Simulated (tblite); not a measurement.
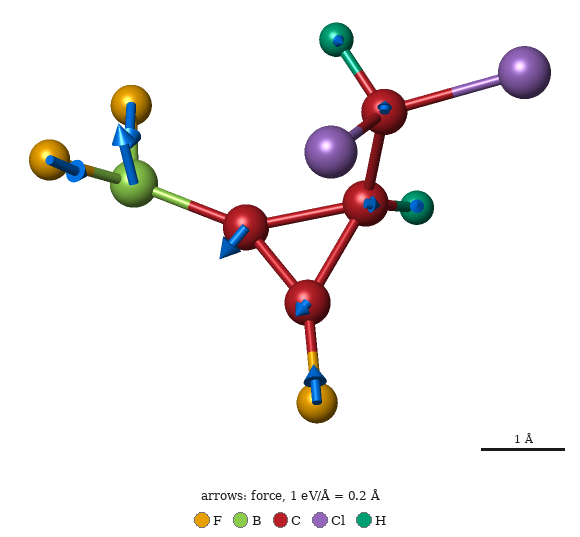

Starting geometry of C$_{4}$H$_{2}$BCl$_{2}$F$_{3}$ with the computed forces as blue arrows. The picture is a ball-and-stick view, seen at a tilt.

Method: GFN2-xTB geometry optimisation, gas phase (tblite 0.8.0). 

Question: Is this structure relaxed? If not, where do the atoms go?

Answer: It isn't relaxed: the largest force vector, on B atoms, is 3.93 eV/Å. The final displacements have little in common with the starting forces (cosine between the two patterns 0.28). The energy falls by 136.7 kJ/mol in 119 geometry steps. The atom that moves furthest after the best rigid fit is an F atom (1.21 Å). By element the largest moves are F 1.21 Å, Cl 1.05 Å, H 1.01 Å, B 0.25 Å, C 0.23 Å. Near-neighbour distances that change, for instance: B–F 1.480 → 1.314 Å, C–F 1.372 → 1.299 Å, C–C 1.494 → 1.541 Å, B–C 1.560 → 1.524 Å. Bond angles that change, for instance: C–C–C 110.8° → 120.1°, C–C–H 119.5° → 112.2°, F–B–C 116.2° → 122.4°. Among other motions, torsion angles change about C–C by about 45°.

Run time: the GFN2-xTB geometry optimisation behind this (12 atoms in its input) took 0.83 s (wall time) on one thread of Arm Neoverse V2, with a peak memory of 0.24 GiB. The host was shared with other jobs.
